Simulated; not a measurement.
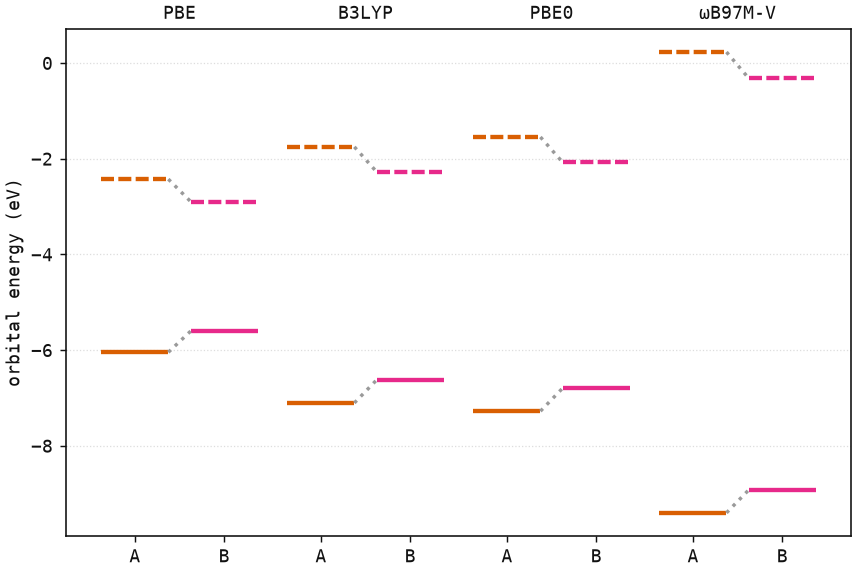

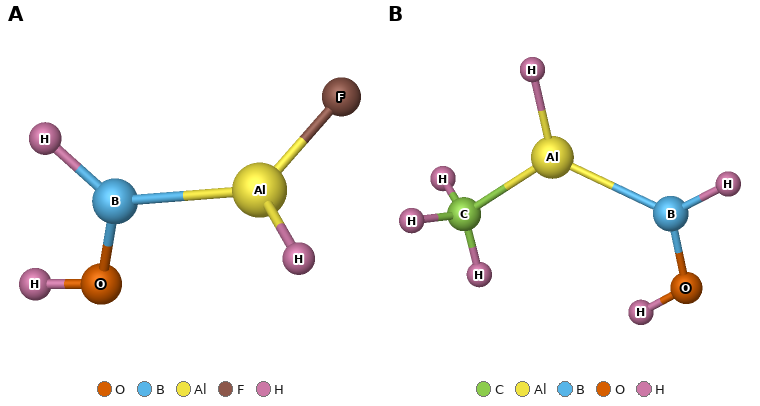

One change: A, AlBH₃OF (SMILES O[BH][AlH][F]), becomes B, CH₆AlBO (SMILES [CH3][AlH][BH]O). F on Al is replaced by CH₃. HOMO (solid) and LUMO (dashed) computed in def2-TZVPP at PBE0-D4/def2-TZVP geometries, both minima by their frequencies, gas phase. Empty levels above zero depend strongly on the basis.

Question: What does the change do to HOMO and LUMO?

Answer: PBE: the HOMO rises by 0.44 eV, the LUMO falls by 0.47 eV, and the separation goes from 3.62 to 2.71 eV. B3LYP: the HOMO rises by 0.48 eV, the LUMO falls by 0.52 eV, and the separation goes from 5.35 to 4.35 eV. PBE0: the HOMO rises by 0.48 eV, the LUMO falls by 0.53 eV, and the separation goes from 5.73 to 4.71 eV. ωB97M-V: the HOMO rises by 0.48 eV, the LUMO falls by 0.55 eV, and the separation goes from 9.63 to 8.60 eV.

Question: Do the functionals agree on the effect?

Answer: They agree on the direction for both levels; the HOMO shift lies between 0.44 and 0.48 eV and the LUMO shift between −0.55 and −0.47 eV, while the separations themselves differ by up to 6.0 eV between functionals.

Caveats: one conformer of each flexible molecule.
